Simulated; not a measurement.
System: SnO (slab).

```yaml
crystal:
  lattice:
    - [3.93973, 0.00000, 0.00000]
    - [0.00000, 3.37629, 0.00000]
    - [0.00000, 0.00000, 22.82681]
  atoms:
    - { symbol: Sn, position: [0.12895, 0.25000, 0.31382] }
    - { symbol: Sn, position: [0.62895, 0.75000, 0.19714] }
    - { symbol: O, position: [0.43105, 0.75000, 0.28463] }
    - { symbol: O, position: [0.93105, 0.25000, 0.22632] }
    - { symbol: Sn, position: [0.79561, 0.75000, 0.62325] }
    - { symbol: Sn, position: [0.29561, 0.25000, 0.50657] }
    - { symbol: O, position: [0.49351, 0.25000, 0.59406] }
    - { symbol: O, position: [0.99351, 0.75000, 0.53576] }
```

PAW files of the earlier set (soft_1).

Method: DFT PBE+D3(BJ), scalar-relativistic, plane waves, PAW.

What can the converged valence pseudo-density and electron localisation function tell about the bonding?

Sn–O (2.14 Å): ρ at the midpoint is about 0.54 e/Å³; the ELF peaks at about 0.80 in the valence shell of O, 0.6 Å from its nucleus, and is about 0.25 at the midpoint (no localised pair shows between them).

Does the calculation give a band gap?

It is gapped, with a Kohn–Sham gap of 2.3 eV on the k-point mesh (the band edges may lie off the mesh, which would make the gap smaller).

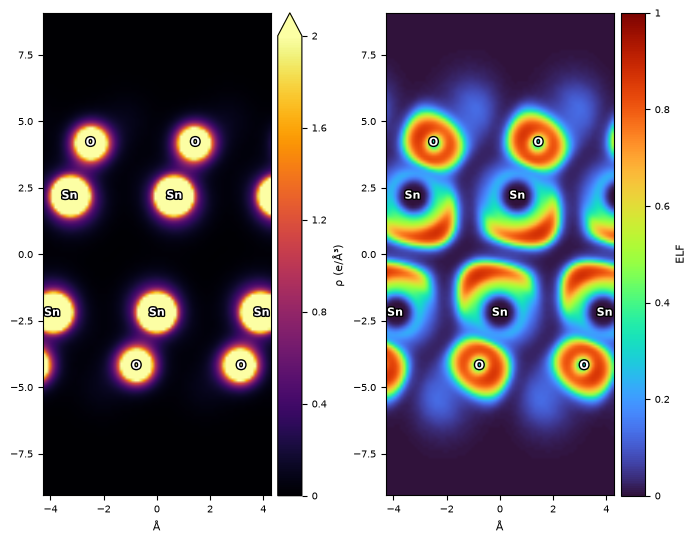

Computed valence pseudo-density and electron localisation function on the (010) plane of the calculation cell, a cut from vacuum to vacuum, in this order. 

Cost: the PBE+D3(BJ) single point behind this (8 atoms in its input) took 8.7 s of wall time on 2 threads of Intel Xeon 6975P-C (Granite Rapids), with a peak memory of 0.63 GiB. Command: `dft run input.yaml --threads 2 --pin off --max-ram 6144MiB --backend cpu --events-out ev --progress --plain --runs-dir out`. The host was shared with other jobs. The program was a development build.
